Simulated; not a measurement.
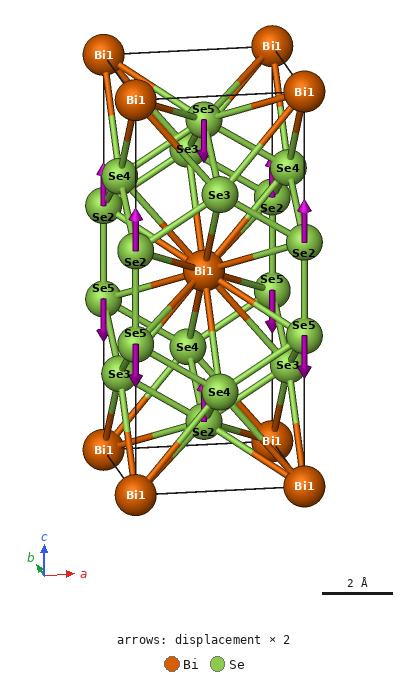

A relaxation of a crystal of BiSe4 (a generated structure, set up in I4/mmm) (coarse preliminary run). The starting structure is drawn; purple arrows show the displacements (the part carried along by the change of the cell is left out), magnified 2 times.

Style: ball-and-stick. Shown: the conventional cell (2 times the calculation's cell), slightly off an axis. Lengths and directions refer to the drawn axes.

Theory: DFT PBE, scalar-relativistic, plane waves, PAW. (plane-wave cutoff 420 eV; k-point mesh 6 × 6 × 6; occupations gaussian; smearing width 0.1 eV; no spin polarisation; cell and atoms relaxed; force threshold 0.04 eV/Å; at most 70 steps)

Question: Atoms of which element are displaced furthest, and by how much?

Answer: Selenium: up to 0.65 Å, against 0.00 Å for bismuth.

Question: Describe the change and its energy.

Answer: The largest moves relative to the cell, 0.65 Å, are those of Se2 and Se5. Se2 goes along +c. Bi stays in place. The drawn cell changes as follows: a = b 4.950 → 5.461 Å (+10.3 %), c 11.820 → 9.173 Å (−22.4 %); the volume changes by −5.5 %. Near-neighbour distances that change, for instance: Bi1–Se2 4.511 → 2.849 Å, Se2–Se5 2.797 → 3.475 Å, Bi1–Se2 (another image) 3.769 → 4.234 Å, Bi1–Se3 3.854 → 3.566 Å. Bond angles that change, for instance: Se2–Se4–Se2 115.7° → 157.0°, Se2–Se4–Se5 106.5° → 92.3°, Se3–Se5–Se4 73.5° → 87.7°. The space group stays I4/mmm (No. 139). The energy falls by 2.099 eV per cell of the calculation in 12 accepted moves (13 points after the start). Largest force component: 0.043 eV/Å at the start, 0.013 eV/Å at the end. Pressure: −5.38 GPa at the start and −0.05 GPa at the end. The SCF was repeated once at an unchanged geometry on a basis and grid sized afresh for the cell, which shifted the energy by 1.5 meV per cell of the calculation at most.

Limits of the set-up: without a dispersion correction the spacing of layers or molecules that only dispersion holds together is unreliable.

Timing: the PBE cell relaxation behind this (5 atoms in its input) needed 6.5 min on one thread of Intel Xeon at 2.5 GHz (Skylake/Cascade Lake), with a peak memory of 0.56 GiB. The command was `dft run input.yaml --threads 1 --pin off --max-ram 2560MiB --backend cpu --events-out ev --progress --plain --runs-dir out`. The host was shared with other jobs. The program was a development build.
